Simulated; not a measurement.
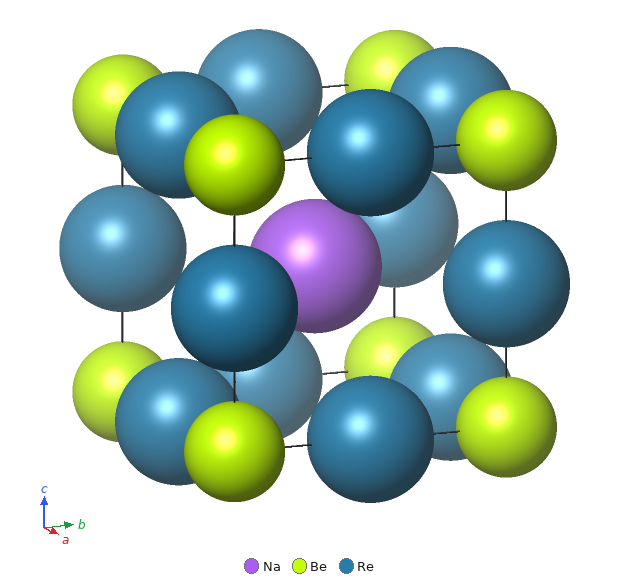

Structure drawing (spheres-only), viewed slightly off an axis. The simulation cell is drawn as a box.

```xyz
5
Lattice="3.7089 0.0000 0.0000 0.0000 3.7089 0.0000 0.0000 0.0000 3.7089" Properties=species:S:1:pos:R:3 pbc="T T T"
Na    1.8544    1.8544    1.8544
Be    0.0000    0.0000    0.0000
Re    0.0000    0.0000    1.8544
Re    1.8544    0.0000    0.0000
Re    0.0000    1.8544    0.0000
```

Run with an electronic-structure code, DFT, PAW plane waves, PBE and these settings: a basis cut at 420 eV, Brillouin-zone sampling on a 9×9×9 mesh, Fermi-Dirac smearing of 0.1 eV, no spin polarisation. The pressure of the cell is 156 GPa.

**What are the atomic charges by Bader's partition?**

Na +0.68 e; Be +1.44 e; Re -0.71 e.

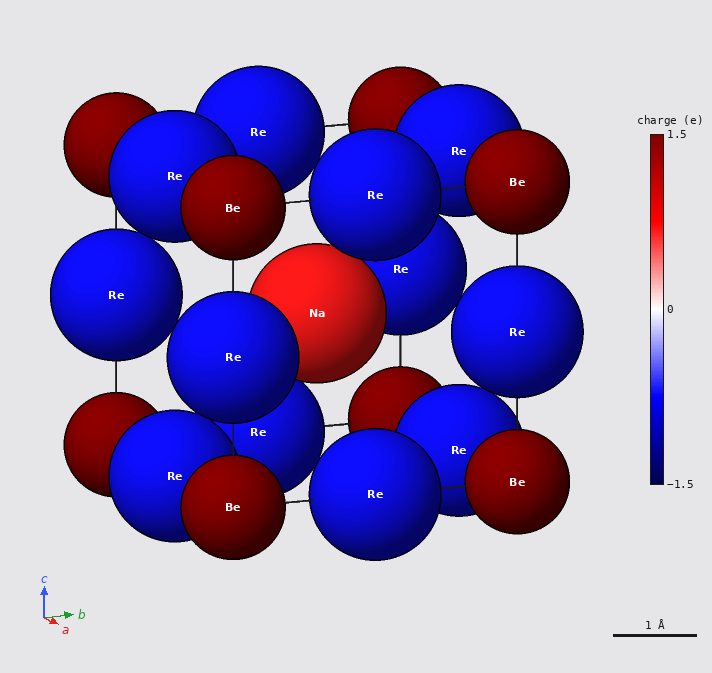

The atoms coloured by those charges.

The structure is a generated cell, made by putting these elements into a known structure type (the compound may or may not exist in this form); no relaxation was done. It went into a calculation with the program.

At this level of theory the cell isn't at rest (compressed, at 156 GPa), so its distances can differ from those at equilibrium, the more so the softer the solid.

Time and hardware: the run behind this (5 atoms in its input) took 43 s on one thread (processor not recorded). The program was a development build.
